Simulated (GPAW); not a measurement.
# Work function of Cl/Pd(111) at several levels

Wanted: work functions and dipole of Cl/Pd(111), with the cost of each level.

Program: GPAW 26.7.0. Level of theory: GPAW, PAW setups; slab in vacuum, relaxation, in the first sound run; inputs show where later runs differ. Results are calculated unless marked as measured.

## Step 1: Starting point

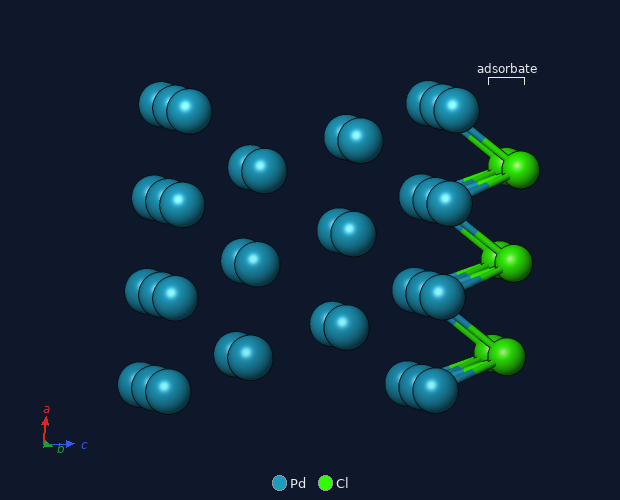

Start, viewed from the side, with the c axis across the page; palladium blue, chlorine green. 3×2×1 cells are drawn. Bonds to atoms that aren't drawn are left out. Some periodic images of atoms are drawn too.

The cell holds 5 atoms: 4 Pd and 1 Cl. Its edges and angles: a = 2.751 Å, b = 2.751 Å, c = 26.708 Å, α = 90.0°, β = 90.0°, γ = 60.0°. Vacuum lies along c.

## Step 2: Relaxation

Forces are removed first; all later runs use this geometry. The lowest 2 atoms are held at bulk positions and keep their forces.

run.py reads:

```python
import json
import numpy as np
from ase import Atoms
from ase.constraints import FixAtoms
from ase.optimize import BFGS
from gpaw import GPAW, PW

slab = Atoms(
    ['Pd', 'Pd', 'Pd', 'Pd', 'Cl'],
    positions=[
        [0.00000, 0.00000, 9.00000],
        [1.37532, 0.79404, 11.24589],
        [2.75065, 1.58809, 13.49179],
        [0.00000, 0.00000, 15.73768],
        [1.37532, 0.79404, 17.70781]],
    cell=[[2.75065, 0.0, 0.0], [1.37532, 2.38213, 0.0], [0.0, 0.0, 26.70781]],
    pbc=[True, True, False])

slab.calc = GPAW(mode=PW(400), xc='PBE', kpts={'size': (13, 13, 1), 'gamma': True},
                 occupations={'name': 'fermi-dirac', 'width': 0.1}, nbands='160%',
                 convergence={'density': 1e-05}, maxiter=200,
                 poissonsolver={'dipolelayer': 'xy'},
                 symmetry={'tolerance': 1e-3, 'extra_ids': [1, 1, 0, 0, 0]}, txt='slab.txt')
result = {}
slab.set_constraint(FixAtoms([0, 1]))
path = []
opt = BFGS(slab, maxstep=0.2)
opt.attach(lambda: path.append((slab.get_potential_energy(), slab.positions.tolist(), slab.get_forces().tolist())))
result['relaxed'] = bool(opt.run(fmax=0.03, steps=40))
result['path'] = path
energy = slab.get_potential_energy()
fermi = slab.calc.get_fermi_level()
v = slab.calc.get_electrostatic_potential().mean((0, 1)) - fermi
n = slab.calc.get_pseudo_density().mean((0, 1))
L = slab.cell[2, 2]
z = np.arange(len(v)) * L / len(v)
low, high = slab.positions[:, 2].min(), slab.positions[:, 2].max()
below, above = np.interp([low - 6.8, high + 6.8], z, v)
slopes = [np.interp(x, z, np.gradient(v, z)) for x in (low - 6.8, high + 6.8)]
eps = np.array([[slab.calc.get_eigenvalues(k, s) for k in range(len(slab.calc.get_ibz_k_points()))]
                for s in range(slab.calc.get_number_of_spins())]) - fermi
top, bottom = eps[eps < 0].max(), eps[eps > 0].min()
dipole = slab.get_dipole_moment()[2]
print(f'energy {energy:.4f} eV, Fermi level {fermi:.4f} eV, dipole {dipole:.5f} e A')
print(f'potential 6.8 A off the faces, from the Fermi level: lower {below:.4f} eV, upper {above:.4f} eV')
print(f'slope of the potential there: lower {slopes[0]:.5f}, upper {slopes[1]:.5f} eV/A')
print(f'nearest levels on the mesh: {top:.4f} and {bottom:.4f} eV')
print('magnetic moment', round(slab.get_magnetic_moment(), 3))
result.update(energy=energy, fermi=fermi, dipole=dipole, below=below, above=above, slopes=slopes, edges=[top, bottom],
              z=z.tolist(), v=v.tolist(), n=n.tolist(), positions=slab.positions.tolist(),
              forces=slab.get_forces(apply_constraint=False).tolist(), moments=slab.get_magnetic_moments().tolist())
json.dump(result, open('result.json', 'w'))
```

Command:

```sh
$ OMP_NUM_THREADS=1 OPENBLAS_NUM_THREADS=1 python run.py
```

Output:

```text
Step          Energy          fmax
BFGS:    0      -15.779973        0.787681
BFGS:    1      -15.792188        0.695086
BFGS:    2      -15.827215        0.309404
BFGS:    3      -15.832558        0.304588
BFGS:    4      -15.840347        0.373589
BFGS:    5      -15.845802        0.330390
BFGS:    6      -15.849416        0.233642
BFGS:    7      -15.852648        0.311324
BFGS:    8      -15.856944        0.384601
BFGS:    9      -15.862233        0.383108
BFGS:   10      -15.868889        0.297830
BFGS:   11      -15.874307        0.152154
BFGS:   12      -15.876503        0.057201
BFGS:   13      -15.876760        0.010695
energy -15.7271 eV, Fermi level 0.6710 eV, dipole -0.02250 e A
potential 6.8 A off the faces, from the Fermi level: lower 5.2248 eV, upper 5.8417 eV
slope of the potential there: lower 0.00002, upper 0.00003 eV/A
nearest levels on the mesh: -0.0094 and 0.0074 eV
magnetic moment 0.0
```

It took 41 min on 1 thread of Arm Neoverse V1, shared host; peak memory 0.25 GiB.

The steps of the relaxation:

| step | energy less that of the first step (eV) | largest force (eV/Å) |
| --- | --- | --- |
| 1 | 0.0000 | 0.7877 |
| 2 | -0.0114 | 0.6951 |
| 3 | -0.0431 | 0.3094 |
| 4 | -0.0477 | 0.3046 |
| 5 | -0.0543 | 0.3736 |
| 6 | -0.0589 | 0.3304 |
| 7 | -0.0621 | 0.2336 |
| 8 | -0.0651 | 0.3113 |
| 9 | -0.0691 | 0.3846 |
| 10 | -0.0740 | 0.3831 |
| 11 | -0.0801 | 0.2978 |
| 12 | -0.0850 | 0.1522 |
| 13 | -0.0869 | 0.0572 |
| 14 | -0.0871 | 0.0107 |

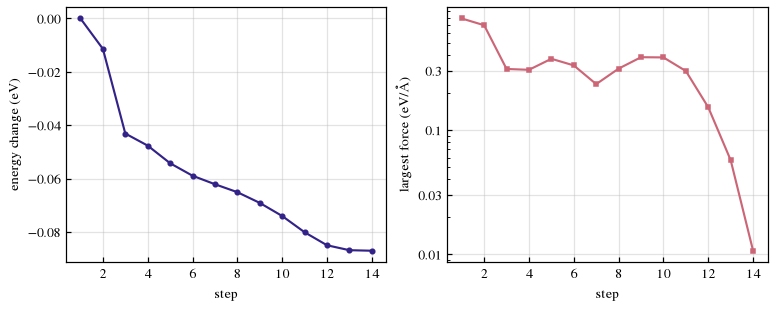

Energy and largest force along the relaxation.

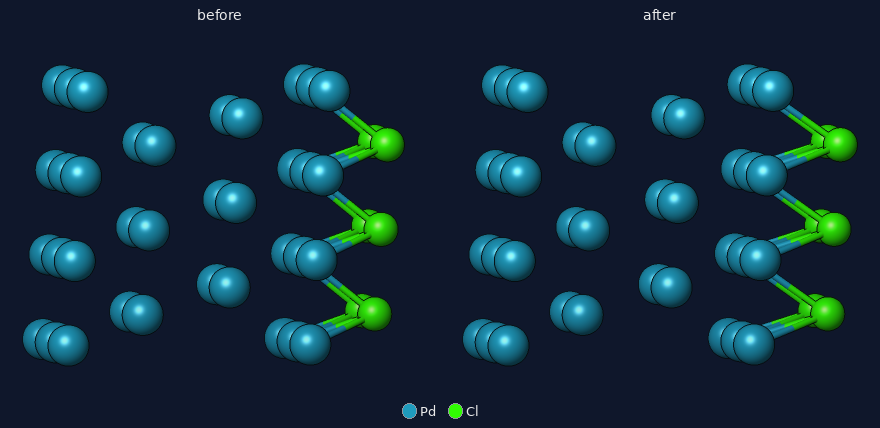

Before and after, at one scale. Bonds to atoms that aren't drawn are left out.

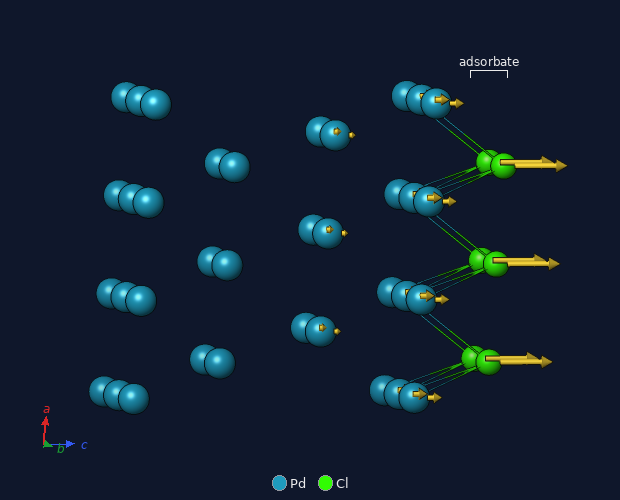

Displacements in the relaxation, exaggerated; the longest in the cell stands for 0.36 Å. Bonds to atoms that aren't drawn are left out. 3×2×1 cells are drawn. Some periodic images of atoms are drawn too.

The atoms that moved most (Å):

| atom | dx | dy | dz | length |
| --- | --- | --- | --- | --- |
| Cl5 | 0.000 | 0.000 | 0.362 | 0.362 |
| Pd4 | 0.000 | 0.000 | 0.105 | 0.105 |
| Pd3 | 0.000 | 0.000 | 0.051 | 0.051 |

The relaxed structure:

```
Pd Cl
1.0
     2.75065    0.00000    0.00000
     1.37532    2.38213    0.00000
     0.00000    0.00000   26.70781
Pd Cl
4 1
Direct
  0.00000 0.00000 0.33698
  0.33333 0.33333 0.42107
  0.66667 0.66667 0.50709
  0.00000 0.00000 0.59318
  0.33333 0.33333 0.67659
```

Numbers from this step:

```yaml
dipole_along_the_normal: -0.02250 e·Å
levels_nearest_the_fermi_level_on_the_mesh: -0.009391, 0.007404 eV from the Fermi level
upper_work_function: 5.842 eV
lower_work_function: 5.225 eV
```

The electrostatic potential energy of an electron (without an applied field's), less the Fermi level, planar mean oscillates, so the rows of the table below give means over windows of 2.35 Å about each position, cut where the curve ends. Its maxima inside the range that stand out by 2 % of the span (Å: eV): 10.1: 0.799, 12.4: 1.02, 14.7: 1.09, 17.1: 1.28. Its minima: 9.0: -23.1, 11.2: -23.2, 13.6: -23.2, 15.8: -23.2, 18.1: -25.9.

Table of electrostatic potential energy of an electron (without an applied field's), less the Fermi level, planar mean by z; means over each step:

| z (Å) | electrostatic potential energy of an electron (without an applied field's), less the Fermi level, planar mean (eV) |
| --- | --- |
| 1.18 | 5.25 |
| 3.53 | 5.22 |
| 5.88 | 5.18 |
| 8.23 | -6.13 |
| 10.58 | -9.53 |
| 12.93 | -9.22 |
| 15.28 | -9.14 |
| 17.63 | -8.20 |
| 19.98 | 5.15 |
| 22.33 | 5.84 |
| 24.68 | 5.84 |

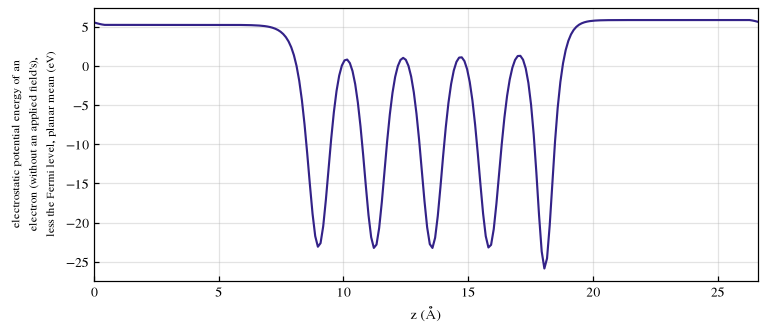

Electrostatic potential energy of an electron (without an applied field's), less the Fermi level, planar mean against z.

The pseudo valence density, planar mean oscillates, so the rows of the table below give means over windows of 2.35 Å about each position, cut where the curve ends. Its maxima inside the range that stand out by 2 % of the span (Å: e/Å³): 9.0: 2.75, 11.3: 2.67, 13.5: 2.66, 15.8: 2.76, 18.4: 0.690. Its minima: 10.0: 0.272, 12.4: 0.245, 14.7: 0.247, 16.9: 0.234.

Pseudo valence density, planar mean against z; means over each step:

| z (Å) | pseudo valence density, planar mean (e/Å³) |
| --- | --- |
| 3.53 | 3.4e-6 |
| 5.88 | 0.00178 |
| 8.23 | 0.873 |
| 10.58 | 1.09 |
| 12.93 | 1.06 |
| 15.28 | 1.05 |
| 17.63 | 0.492 |
| 19.98 | 0.0460 |
| 22.33 | 1.6e-5 |

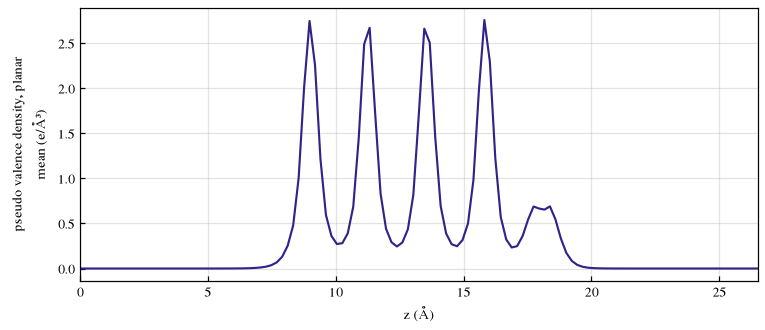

Pseudo valence density, planar mean against z.

The relaxation lowered the energy of the cell by 0.0871 eV (energies extrapolated to zero smearing; the optimiser's log prints free energies). The largest force left on a free atom is 0.011 eV/Å.

## Step 3: The slab's potential

The work function is the vacuum plateau of the electrostatic potential less the Fermi level; a dipole layer lets the two faces have plateaus of their own.

This step: GPAW, PAW setups; slab in vacuum (GPAW 26.7.0).

run.py, as its differences from that of step 2:

```diff
@@ -3,4 +3,2 @@
 from ase import Atoms
-from ase.constraints import FixAtoms
-from ase.optimize import BFGS
 from gpaw import GPAW, PW
@@ -12,5 +10,5 @@
         [1.37532, 0.79404, 11.24589],
-        [2.75065, 1.58809, 13.49179],
-        [0.00000, 0.00000, 15.73768],
-        [1.37532, 0.79404, 17.70781]],
+        [2.75065, 1.58809, 13.54316],
+        [0.00000, 0.00000, 15.84246],
+        [1.37532, 0.79404, 18.07028]],
     cell=[[2.75065, 0.0, 0.0], [1.37532, 2.38213, 0.0], [0.0, 0.0, 26.70781]],
@@ -22,10 +20,4 @@
                  poissonsolver={'dipolelayer': 'xy'},
-                 symmetry={'tolerance': 1e-3, 'extra_ids': [1, 1, 0, 0, 0]}, txt='slab.txt')
+                 symmetry={'tolerance': 1e-3}, txt='slab.txt')
 result = {}
-slab.set_constraint(FixAtoms([0, 1]))
-path = []
-opt = BFGS(slab, maxstep=0.2)
-opt.attach(lambda: path.append((slab.get_potential_energy(), slab.positions.tolist(), slab.get_forces().tolist())))
-result['relaxed'] = bool(opt.run(fmax=0.03, steps=40))
-result['path'] = path
 energy = slab.get_potential_energy()
```

Output:

```text
energy -15.7271 eV, Fermi level 0.6711 eV, dipole -0.02240 e A
potential 6.8 A off the faces, from the Fermi level: lower 5.2248 eV, upper 5.8416 eV
slope of the potential there: lower -0.00004, upper 0.00004 eV/A
nearest levels on the mesh: -0.0094 and 0.0074 eV
magnetic moment 0.0
```

Elapsed: 5.5 min, on 1 thread; peak memory 0.24 GiB.

Numbers from this step:

```yaml
dipole_along_the_normal: -0.02240 e·Å
levels_nearest_the_fermi_level_on_the_mesh: -0.009414, 0.007399 eV from the Fermi level
```

The electrostatic potential energy of an electron (without an applied field's), less the Fermi level, planar mean oscillates, so the rows of the table below give means over windows of 2.35 Å about each position, cut where the curve ends. Its maxima inside the range that stand out by 2 % of the span (Å: eV): 10.1: 0.799, 12.4: 1.02, 14.7: 1.09, 17.1: 1.28. Its minima: 9.0: -23.1, 11.2: -23.2, 13.6: -23.2, 15.8: -23.2, 18.1: -25.9.

Electrostatic potential energy of an electron (without an applied field's), less the Fermi level, planar mean against z; means over each step:

(Unchanged from step 2.)

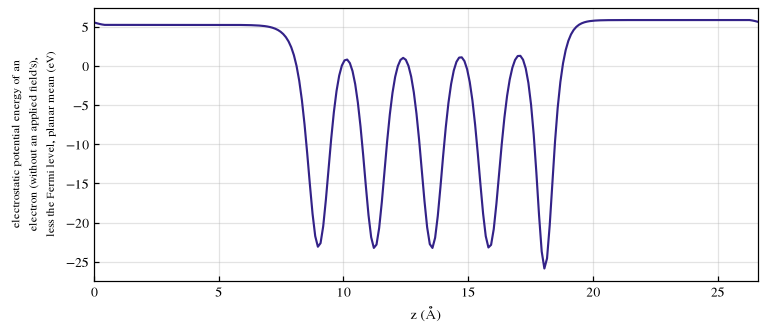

Electrostatic potential energy of an electron (without an applied field's), less the Fermi level, planar mean against z.

The pseudo valence density, planar mean oscillates, so the rows of the table below give means over windows of 2.35 Å about each position, cut where the curve ends. Its maxima inside the range that stand out by 2 % of the span (Å: e/Å³): 9.0: 2.75, 11.3: 2.67, 13.5: 2.66, 15.8: 2.76, 18.4: 0.690. Its minima: 10.0: 0.272, 12.4: 0.245, 14.7: 0.247, 16.9: 0.234.

The pseudo valence density, planar mean by z; means over each step:

| z (Å) | pseudo valence density, planar mean (e/Å³) |
| --- | --- |
| 3.53 | 3.4e-6 |
| 5.88 | 0.00178 |
| 8.23 | 0.873 |
| 10.58 | 1.09 |
| 12.93 | 1.06 |
| 15.28 | 1.05 |
| 17.63 | 0.492 |
| 19.98 | 0.0460 |
| 22.33 | 1.6e-5 |

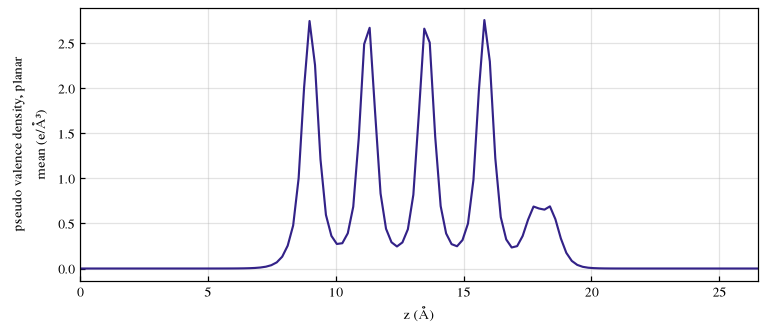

Pseudo valence density, planar mean, plotted against z.

Force by atom:

| atom | x (eV/Å) | y (eV/Å) | z (eV/Å) | size |
| --- | --- | --- | --- | --- |
| Pd1 | 0.000 | 0.000 | -0.342 | 0.342 |
| Pd2 | 0.000 | 0.000 | 0.350 | 0.350 |
| Pd3 | 0.000 | 0.000 | -0.004 | 0.004 |
| Pd4 | 0.000 | 0.000 | -0.010 | 0.010 |
| Cl5 | 0.000 | 0.000 | 0.005 | 0.005 |

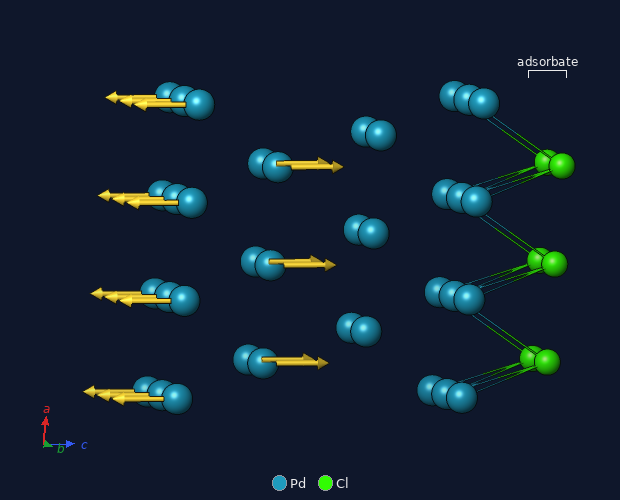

Force as arrows, the longest 0.350 eV/Å. Bonds to atoms that aren't drawn are left out. 3×2×1 cells are drawn. Some periodic images of atoms are drawn too.

The potential is flat to 4.4e-5 eV/Å where it is read, so the vacuum is wide enough.

## Step 4: Self-consistent run: xc = "revPBE"

The same geometry under revPBE, to see how far the functional moves the levels against the vacuum.

run.py, as its differences from that of step 3:

```diff
@@ -16,3 +16,3 @@
 
-slab.calc = GPAW(mode=PW(400), xc='PBE', kpts={'size': (13, 13, 1), 'gamma': True},
+slab.calc = GPAW(mode=PW(400), xc='revPBE', kpts={'size': (13, 13, 1), 'gamma': True},
                  occupations={'name': 'fermi-dirac', 'width': 0.1}, nbands='160%',
```

Output:

```text
energy -13.3856 eV, Fermi level 0.7739 eV, dipole -0.02489 e A
potential 6.8 A off the faces, from the Fermi level: lower 5.0600 eV, upper 5.7453 eV
slope of the potential there: lower 0.00005, upper 0.00008 eV/A
nearest levels on the mesh: -0.0104 and 0.0067 eV
magnetic moment 0.0
```

Wall time 4.1 min (1 thread); peak memory 0.24 GiB.

This step gave:

```
dipole along the normal                    : -0.02489 e·Å
levels nearest the Fermi level on the mesh : -0.01044, 0.006693 eV from the Fermi level
upper work function                        : 5.745 eV
lower work function                        : 5.060 eV
```

The electrostatic potential energy of an electron (without an applied field's), less the Fermi level, planar mean oscillates, so the rows of the table below give means over windows of 2.35 Å about each position, cut where the curve ends. Its maxima inside the range that stand out by 2 % of the span (Å: eV): 10.1: 0.706, 12.4: 0.924, 14.7: 0.992, 17.1: 1.20. Its minima: 9.0: -23.1, 11.2: -23.3, 13.6: -23.3, 15.8: -23.2, 18.1: -25.9.

Electrostatic potential energy of an electron (without an applied field's), less the Fermi level, planar mean against z; means over each step:

| z (Å) | electrostatic potential energy of an electron (without an applied field's), less the Fermi level, planar mean (eV) |
| --- | --- |
| 1.18 | 5.09 |
| 3.53 | 5.06 |
| 5.88 | 5.02 |
| 8.23 | -6.23 |
| 10.58 | -9.60 |
| 12.93 | -9.28 |
| 15.28 | -9.21 |
| 17.63 | -8.26 |
| 19.98 | 5.06 |
| 22.33 | 5.74 |
| 24.68 | 5.75 |

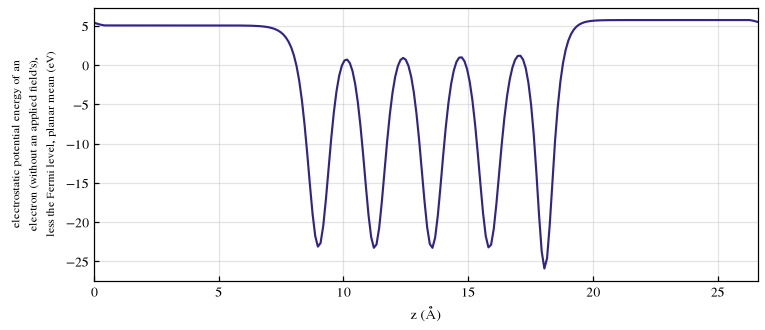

Electrostatic potential energy of an electron (without an applied field's), less the Fermi level, planar mean against z.

The pseudo valence density, planar mean oscillates, so the rows of the table below give means over windows of 2.35 Å about each position, cut where the curve ends. Its maxima inside the range that stand out by 2 % of the span (Å: e/Å³): 9.0: 2.75, 11.3: 2.67, 13.5: 2.66, 15.8: 2.76, 18.4: 0.690. Its minima: 10.0: 0.272, 12.4: 0.244, 14.7: 0.246, 16.9: 0.233.

Table of pseudo valence density, planar mean by z; means over each step:

| z (Å) | pseudo valence density, planar mean (e/Å³) |
| --- | --- |
| 3.53 | 3.6e-6 |
| 5.88 | 0.00174 |
| 8.23 | 0.874 |
| 10.58 | 1.09 |
| 12.93 | 1.06 |
| 15.28 | 1.05 |
| 17.63 | 0.492 |
| 19.98 | 0.0459 |
| 22.33 | 1.6e-5 |

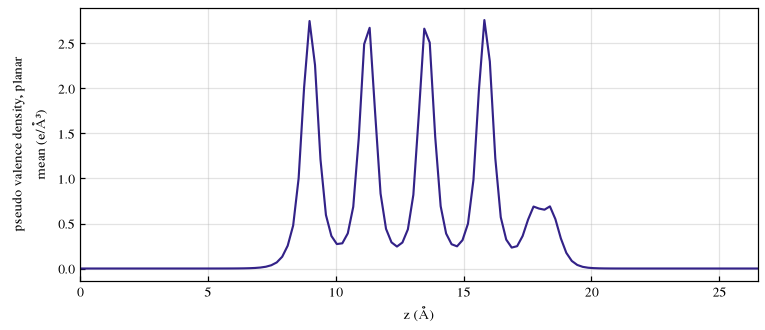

Pseudo valence density, planar mean against z.

Force by atom:

| atom | x (eV/Å) | y (eV/Å) | z (eV/Å) | size |
| --- | --- | --- | --- | --- |
| Pd1 | 0.000 | 0.000 | -0.495 | 0.495 |
| Pd2 | 0.000 | 0.000 | 0.360 | 0.360 |
| Pd3 | 0.000 | 0.000 | -0.002 | 0.002 |
| Pd4 | 0.000 | 0.000 | 0.014 | 0.014 |
| Cl5 | 0.000 | 0.000 | 0.119 | 0.119 |

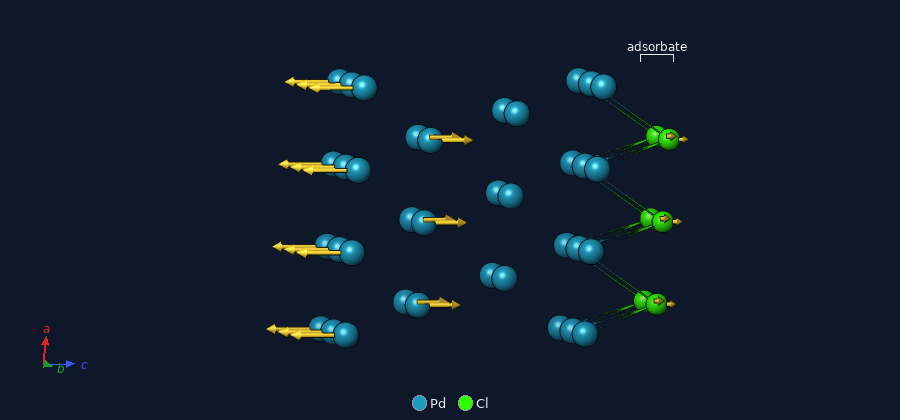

Force as arrows, the longest 0.495 eV/Å. Bonds to atoms that aren't drawn are left out. 3×2×1 cells are drawn. Some periodic images of atoms are drawn too.

The upper face's work function is 5.745 eV, against 5.842 eV in the first plane-wave PBE run at this geometry.

(Part 1 of 2 ends here.)

[Logs are printed without paths, hosts, clocks, repeated set-up lines and the standing remarks that a program may print on its own settings, such as how far it seeks lower states.]

[Hosts, paths, dates, database ids (printed as entryN), source tags and the programs' standing remarks are cut or masked in the printed files.]
